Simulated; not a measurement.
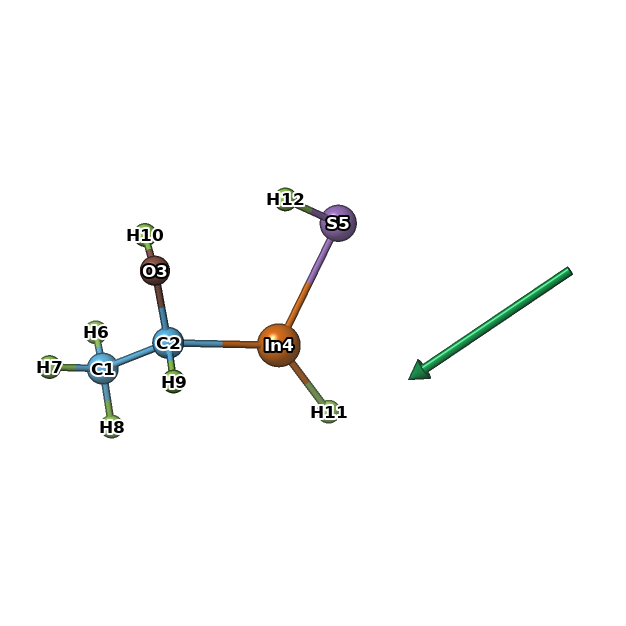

The arrow beside the molecule shows the direction of the dipole moment, from the negative to the positive end (its length means nothing). Computed geometry: PBE0-D4/def2-TZVP optimisation. No frequency run is at hand to confirm it as a minimum. Properties computed with RKS PBE-D4/def2-TZVPP, core potentials on In.

Q: Estimate the dipole moment.

A: 2.79 D; it points from the side of S5 to the side of H7 (the outermost atoms at the two ends).

Time and hardware: the PBE-D4/def2-TZVPP single point behind this needed 3.3 s on one NVIDIA H100 GPU, with 2 threads of AMD EPYC 7R13. Shared host and GPU; development build.
